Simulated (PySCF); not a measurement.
GaCl2(vinyl) (C$_{2}$H$_{3}$Cl$_{2}$Ga).

Method: CAM-B3LYP/def2-SVPD; geometry: GFN2-xTB; program: PySCF. No frequency check shows the geometry to be a minimum. GFN2-xTB bond lengths at metals and heavier atoms can be off by up to 0.1 Å and shapes distorted, which carries into these values.

Geometry (Å), atoms numbered from 1:

```
Ga1      0.0740   -0.0971    0.0000
Cl2      2.0571   -0.7829    0.0000
Cl3     -0.2283    1.9804    0.0000
C4      -1.5084   -1.3664    0.0000
C5      -2.7443   -0.8918    0.0000
H6      -1.3110   -2.4347    0.0000
H7      -2.9420    0.1730    0.0000
H8      -3.6130   -1.5372    0.0000
```

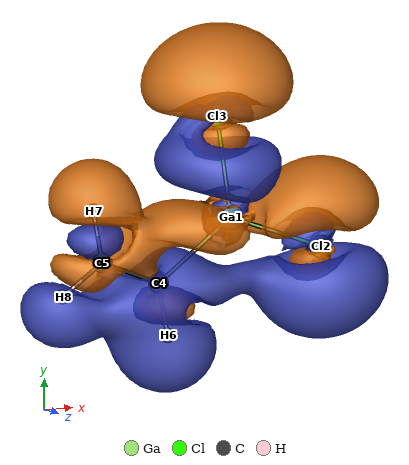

Change of the electron density in a uniform field of 0.51 V/Å, surfaces at ±0.002 e/Å³ (orange: gain, blue: loss).

Question: Along which Cartesian direction does the field point?

Answer: Along −y: electrons gather on the +y side, against the field.

Question: How large is the response?

Answer: The induced dipole is 2.06 D (along the field); α along this axis, from the fields in both directions, is 81 bohr³ (12.0 Å³).

Question: Which atoms gain and lose the most charge?

Answer: Electrons gather most on Cl3 (Hirshfeld charge changes by −0.057 e) and leave H6 most (+0.024 e); 0.168 electrons are displaced in all.

Cost of the run: 70 s on 1 thread of Arm Neoverse V1, on a shared host, peak memory 0.86 GiB.
